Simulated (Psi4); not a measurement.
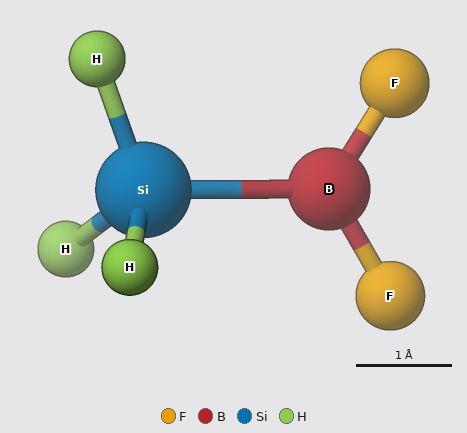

Figure 1. The structure as given in the input (ball-and-stick view, seen at a tilt). Bond lengths as drawn: B–F 1.32 Å, B–Si 2.03 Å and H–Si 1.48 to 1.49 Å.

## Property calculation, with input and output: BSiH3F2

BSiH3F2, SMILES FB(F)[SiH3], computed with PBE0/def2-TZVPP, RKS, dispersion D4 (Psi4 1.11).

The geometry was optimised with PBE0/def2-TZVP.

## The input (calc.in)
```
memory 3300 MB

molecule {
  0 1
  F      1.916263    -0.769743     0.809902
  B      0.617342    -0.844079     0.593928
  F      0.002780    -1.894994     1.103436
  Si    -0.401591     0.564235    -0.463948
  H      0.499328     1.662118    -0.895777
  H     -1.491440     1.118813     0.381894
  H     -1.011139    -0.076261    -1.659758
  symmetry c1
}

set {
  basis                def2-TZVPP
  reference            rks
  scf_type             df
  dft_radial_points    99
  dft_spherical_points 590
}

E, wfn = energy("pbe0-d4", return_wfn=True)
oeprop(wfn, "DIPOLE", "MULLIKEN_CHARGES", "LOWDIN_CHARGES", "WIBERG_LOWDIN_INDICES", title="PBE0-D4")
```

Machine: 2 threads of Intel Xeon @ 2.50GHz (Skylake/Cascade Lake), 189 GiB of memory available, shared host.

Run as:
```bash
psi4 calc.in calc.out -n 2
```

## Output
```
Psi4 1.11 release

   => Loading Basis Set <=

    Name: DEF2-TZVPP
    Role: ORBITAL
    Keyword: BASIS

   => PBE0-D4(BJ,EEQ)ATM: Empirical Dispersion <=

        a1 =       0.400856
        a2 =       5.029288
       alp =      16.000000
        s6 =       1.000000
        s8 =       1.200655
        s9 =       1.000000
        ga =       3.000000
        gc =       2.000000
        wf =       6.000000

         ---------------------------------------------------------
                                   SCF
                              RKS Reference
                        2 Threads,   3147 MiB Core
         ---------------------------------------------------------

  ==> Geometry <==

    Molecular point group: c1
    Full point group: C1

    Geometry (in Angstrom), charge = 0, multiplicity = 1:

       Center              X                  Y                   Z               Mass
    ------------   -----------------  -----------------  -----------------  -----------------
         F            1.541280394974    -0.252196686359     0.463447550824    18.998403162730
         B            0.242359394974    -0.326532686359     0.247473550824    11.009305360000
         F           -0.372202605026    -1.377447686359     0.756981550824    18.998403162730
         SI          -0.776573605026     1.081781313641    -0.810402449176    27.976926534650
         H            0.124345394974     2.179664313641    -1.242231449176     1.007825032230
         H           -1.866422605026     1.636359313641     0.035439550824     1.007825032230
         H           -1.386121605026     0.441285313641    -2.006212449176     1.007825032230

  Running in c1 symmetry.

  Rotational constants: A =      0.31489  B =      0.12160  C =      0.09049 [cm^-1]
  Rotational constants: A =   9440.28073  B =   3645.60183  C =   2712.88206 [MHz]
  Nuclear repulsion =  144.757868030210602

  Charge       = 0
  Multiplicity = 1
  Electrons    = 40
  Nalpha       = 20
  Nbeta        = 20

  ==> Algorithm <==

  SCF Algorithm Type is DF.
  DIIS enabled.
  MOM disabled.
  Fractional occupation disabled.
  Guess Type is SAD.
  Energy threshold   = 1.00e-06
  Density threshold  = 1.00e-06
  Integral threshold = 1.00e-12

  ==> Primary Basis <==

  Basis Set: DEF2-TZVPP
    Blend: DEF2-TZVPP
    Number of shells: 65
    Number of basis functions: 177
    Number of Cartesian functions: 201
    Spherical Harmonics?: true
    Max angular momentum: 3

  ==> DFT Potential <==

   => LibXC <=

    Version 7.1.2

   => Composite Functional: PBE0-D4BJEEQATM <=

    PBE0-d4bjeeqatm Hyb-GGA Exchange-Correlation Functional

    Deriv               =              1
    GGA                 =           TRUE
    Meta                =          FALSE

    Exchange Hybrid     =           TRUE
    MP2 Hybrid          =          FALSE

   => Exchange Functionals <=

    0.7500   Perdew, Burke & Ernzerhof

   => Exact (HF) Exchange <=

    0.2500               HF

   => Correlation Functionals <=

    1.0000   Perdew, Burke & Ernzerhof

   => LibXC Density Thresholds  <==

    XC_HYB_GGA_XC_PBEH:  1.00E-15

   => Molecular Quadrature <=

    Radial Scheme          =       TREUTLER
    Pruning Scheme         =           NONE
    Nuclear Scheme         =       TREUTLER

    Blocking Scheme        =         OCTREE
    BS radius alpha        =              1
    Pruning alpha          =              1
    Radial Points          =             99
    Spherical Points       =            590
    Total Points           =         391535
    Total Blocks           =           2814
    Max Points             =            256
    Max Functions          =            172
    Weights Tolerance      =       1.00E-15

   => Loading Basis Set <=

    Name: (DEF2-TZVPP AUX)
    Role: JKFIT
    Keyword: DF_BASIS_SCF

  ==> Integral Setup <==

  DFHelper Memory: AOs need 0.097 GiB; user supplied 0.931 GiB.
  SCF_SUBTYPE=INCORE selected. In-core MEM_DF algorithm will be used.
  Using in-core AOs.

  ==> MemDFJK: Density-Fitted J/K Matrices <==

    J tasked:                   Yes
    K tasked:                   Yes
    wK tasked:                   No
    Memory [MiB]:               953
    Algorithm:                 Core
    Schwarz Cutoff:           1E-12
    Mask sparsity (%):       6.8243
    Fitting Condition:        1E-10

   => Auxiliary Basis Set <=

  Basis Set: (DEF2-TZVPP AUX)
    Blend: DEF2-UNIVERSAL-JKFIT
    Number of shells: 131
    Number of basis functions: 411
    Number of Cartesian functions: 490
    Spherical Harmonics?: true
    Max angular momentum: 4

  Cached 100.0% of DFT collocation blocks in 1.374 [GiB].

  Minimum eigenvalue in the overlap matrix is 7.1606357775E-04.
  Reciprocal condition number of the overlap matrix is 1.2238678397E-04.
    Using symmetric orthogonalization.

  ==> Pre-Iterations <==

  SCF Guess: Superposition of Atomic Densities via on-the-fly atomic UHF (no occupation information).

   -------------------------
    Irrep   Nso     Nmo
   -------------------------
     A        177     177
   -------------------------
    Total     177     177
   -------------------------

  ==> Iterations <==

                           Total Energy        Delta E     RMS |[F,P]|

   @DF-RKS iter SAD:  -515.00901792615628   -5.15009e+02   0.00000e+00
   @DF-RKS iter   1:  -515.60366446043872   -5.94647e-01   3.05942e-03 ADIIS/DIIS
   @DF-RKS iter   2:  -515.59506420546347    8.60025e-03   3.42506e-03 ADIIS/DIIS
   @DF-RKS iter   3:  -515.69234459186600   -9.72804e-02   5.64938e-04 ADIIS/DIIS
   @DF-RKS iter   4:  -515.69573013561205   -3.38554e-03   4.54231e-05 DIIS
   @DF-RKS iter   5:  -515.69575763394459   -2.74983e-05   1.03803e-05 DIIS
   @DF-RKS iter   6:  -515.69575957629502   -1.94235e-06   2.74624e-06 DIIS
   @DF-RKS iter   7:  -515.69575966677451   -9.04795e-08   8.53132e-07 DIIS
  Energy and wave function converged.

  ==> Post-Iterations <==

   Electrons on quadrature grid:
      Ntotal   =   39.9999999331 ; deviation = -6.687e-08

    Orbital Energies [Eh]
    ---------------------

    Doubly Occupied:

       1A    -66.245579     2A    -24.796328     3A    -24.796092
       4A     -6.893407     5A     -5.329888     6A     -3.663280
       7A     -3.663237     8A     -3.663029     9A     -1.282358
      10A     -1.251610    11A     -0.616353    12A     -0.576320
      13A     -0.561850    14A     -0.520107    15A     -0.506610
      16A     -0.465892    17A     -0.450498    18A     -0.371782
      19A     -0.370141    20A     -0.335705

    Virtual:

      21A     -0.042900    22A      0.025890    23A      0.031738
      24A      0.041604    25A      0.069774    26A      0.086728
      27A      0.105024    28A      0.133193    29A      0.160119
      30A      0.169389    31A      0.181862    32A      0.220003
      33A      0.230862    34A      0.246006    35A      0.300035
      36A      0.307775    37A      0.321362    38A      0.389292
      39A      0.404446    40A      0.409186    41A      0.433875
      42A      0.456621    43A      0.539740    44A      0.562419
      45A      0.569639    46A      0.584237    47A      0.614228
      48A      0.650092    49A      0.655028    50A      0.674385
      51A      0.686547    52A      0.695516    53A      0.708794
      54A      0.724921    55A      0.764484    56A      0.809166
      57A      0.813707    58A      0.815688    59A      0.861728
      60A      0.868258    61A      0.911071    62A      0.928193
      63A      0.971911    64A      0.982404    65A      0.983602
      66A      1.002540    67A      1.127233    68A      1.147942
      69A      1.161205    70A      1.195936    71A      1.270821
      72A      1.280346    73A      1.284475    74A      1.317220
      75A      1.346108    76A      1.370213    77A      1.382388
      78A      1.424989    79A      1.451781    80A      1.475096
      81A      1.531550    82A      1.602014    83A      1.624734
      84A      1.660468    85A      1.686079    86A      1.729135
      87A      1.846427    88A      1.853830    89A      1.885510
      90A      1.966066    91A      2.035394    92A      2.052071
      93A      2.062000    94A      2.129649    95A      2.177381
      96A      2.184739    97A      2.319257    98A      2.397554
      99A      2.451391   100A      2.507102   101A      2.636442
     102A      2.717120   103A      2.741624   104A      2.742188
     105A      2.781338   106A      2.808203   107A      2.825029
     108A      2.928508   109A      2.974778   110A      3.145881
     111A      3.213163   112A      3.221936   113A      3.342793
     114A      3.350184   115A      3.355369   116A      3.436373
     117A      3.472925   118A      3.485465   119A      3.533324
     120A      3.548206   121A      3.584406   122A      3.648219
     123A      3.652296   124A      3.670006   125A      3.712508
     126A      3.769686   127A      3.789389   128A      3.825554
     129A      3.888306   130A      3.938508   131A      3.950147
     132A      3.961438   133A      4.016266   134A      4.019127
     135A      4.124890   136A      4.136047   137A      4.206696
     138A      4.362587   139A      4.474165   140A      4.541287
     141A      4.559709   142A      4.664529   143A      4.725182
     144A      5.056228   145A      5.268662   146A      5.324012
     147A      6.521485   148A      6.784495   149A      6.801351
     150A      6.844958   151A      6.851304   152A      6.863461
     153A      6.865238   154A      6.893013   155A      6.950969
     156A      7.015584   157A      7.030874   158A      7.068569
     159A      7.073220   160A      7.080014   161A      7.177731
     162A      7.373129   163A      7.437355   164A      8.307860
     165A      8.401362   166A      8.423330   167A      8.445485
     168A      8.730776   169A      8.810414   170A      8.858572
     171A      8.910437   172A      8.951025   173A      8.970665
     174A     12.167947   175A     15.111424   176A     57.101786
     177A     57.340904

    Final Occupation by Irrep:
              A
    DOCC [    20 ]
    NA   [    20 ]
    NB   [    20 ]

  @DF-RKS Final Energy:  -515.69575966677451

   => Energetics <=

    Nuclear Repulsion Energy =            144.7578680302106022
    One-Electron Energy =               -1003.0456234536231932
    Two-Electron Energy =                 377.9620958279504066
    DFT Exchange-Correlation Energy =     -35.3668564627873891
    Empirical Dispersion Energy =          -0.0032436085249590
    VV10 Nonlocal Energy =                  0.0000000000000000
    Total Energy =                       -515.6957596667745065

Computation Completed

Properties will be evaluated at   0.000000,   0.000000,   0.000000 [a0]

Properties computed using the SCF density matrix

 Multipole Moments:

 ------------------------------------------------------------------------------------
     Multipole            Electronic (a.u.)      Nuclear  (a.u.)        Total (a.u.)
 ------------------------------------------------------------------------------------

 L = 1.  Multiply by 2.5417464519 to convert [e a0] to [Debye]
 Dipole X            :          4.1085046           -4.2835031           -0.1749985
 Dipole Y            :         -5.6004926            5.8634130            0.2629204
 Dipole Z            :          4.2251060           -4.4170628           -0.1919568
 Magnitude           :                                                    0.3695930

 ------------------------------------------------------------------------------------

	total time  =        100 seconds =       1.67 minutes

Properties will be evaluated at   0.000000,   0.000000,   0.000000 [a0]

Properties computed using the PBE0-D4 density matrix

 Multipole Moments:

 ------------------------------------------------------------------------------------
     Multipole            Electronic (a.u.)      Nuclear  (a.u.)        Total (a.u.)
 ------------------------------------------------------------------------------------

 L = 1.  Multiply by 2.5417464519 to convert [e a0] to [Debye]
 Dipole X            :          4.1085046           -4.2835031           -0.1749985
 Dipole Y            :         -5.6004926            5.8634130            0.2629204
 Dipole Z            :          4.2251060           -4.4170628           -0.1919568
 Magnitude           :                                                    0.3695930

 ------------------------------------------------------------------------------------
  Mulliken Charges: (a.u.)
   Center  Symbol    Alpha    Beta     Spin     Total
       1     F     4.60784  4.60784  0.00000 -0.21568
       2     B     2.25537  2.25537  0.00000  0.48925
       3     F     4.61009  4.61009  0.00000 -0.22017
       4    SI     6.96299  6.96299  0.00000  0.07402
       5     H     0.52247  0.52247  0.00000 -0.04495
       6     H     0.52060  0.52060  0.00000 -0.04120
       7     H     0.52064  0.52064  0.00000 -0.04127

   Total alpha = 20.00000, Total beta = 20.00000, Total charge = -0.00000

  Lowdin Charges: (a.u.)
   Center  Symbol    Alpha    Beta     Spin     Total
       1     F     4.32808  4.32808  0.00000  0.34384
       2     B     2.95332  2.95332  0.00000 -0.90665
       3     F     4.32855  4.32855  0.00000  0.34289
       4    SI     6.77454  6.77454  0.00000  0.45093
       5     H     0.53977  0.53977  0.00000 -0.07954
       6     H     0.53796  0.53796  0.00000 -0.07592
       7     H     0.53778  0.53778  0.00000 -0.07555

  Total alpha = 20.00000, Total beta = 20.00000, Total charge =  0.00000

  Wiberg Bond Indices using Orthogonal Lowdin Orbitals:

  Irrep: 1 Size: 7 x 7

                 1                   2                   3                   4                   5

    1     0.00000000000000     2.13758216807775     0.08557528063566     0.08392580720585     0.00156384961716
    2     2.13758216807775     0.00000000000000     2.13354153982805     1.10136577325089     0.08605827988305
    3     0.08557528063566     2.13354153982805     0.00000000000000     0.08742749135401     0.00392953277411
    4     0.08392580720585     1.10136577325089     0.08742749135401     0.00000000000000     0.95339335592450
    5     0.00156384961716     0.08605827988305     0.00392953277411     0.95339335592450     0.00000000000000
    6     0.00346033593045     0.09386423240158     0.00224158175613     0.94660841438594     0.03519322036065
    7     0.00340929544898     0.09473386621984     0.00233063084592     0.94585517902792     0.03519389759179

                 6                   7

    1     0.00346033593045     0.00340929544898
    2     0.09386423240158     0.09473386621984
    3     0.00224158175613     0.00233063084592
    4     0.94660841438594     0.94585517902792
    5     0.03519322036065     0.03519389759179
    6     0.00000000000000     0.03556020548981
    7     0.03556020548981     0.00000000000000

  Atomic Valences:

 #  #
 Irrep: 1
      1:    2.315516736915853
      2:    5.647145859661172
      3:    2.315046057193878
      4:    4.118576021149112
      5:    1.115332136151252
      6:    1.116927990324563
      7:    1.117083074624252

    Psi4 run time: 0:01:41.28
```

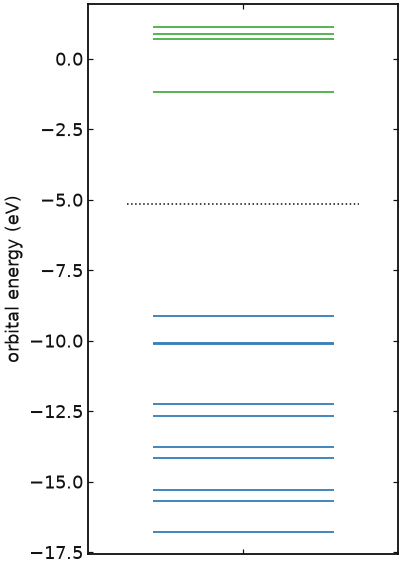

Figure 2. Orbital energies near the frontier; the dotted line parts filled from empty levels, and levels within 0.02 eV of each other stand side by side. Highest filled −9.13 eV, lowest empty −1.17 eV, 7.96 eV apart.

## Results in brief

- outcome: converged
- total energy: −515.695760 hartree
- dispersion energy: −0.003244 hartree
- basis functions: 177
- HOMO: −9.13 eV
- LUMO: −1.17 eV
- dipole moment: 0.94 D
- wall time: 1.8 min (CPU time 2.3 min)
- peak memory: 1.8 GiB
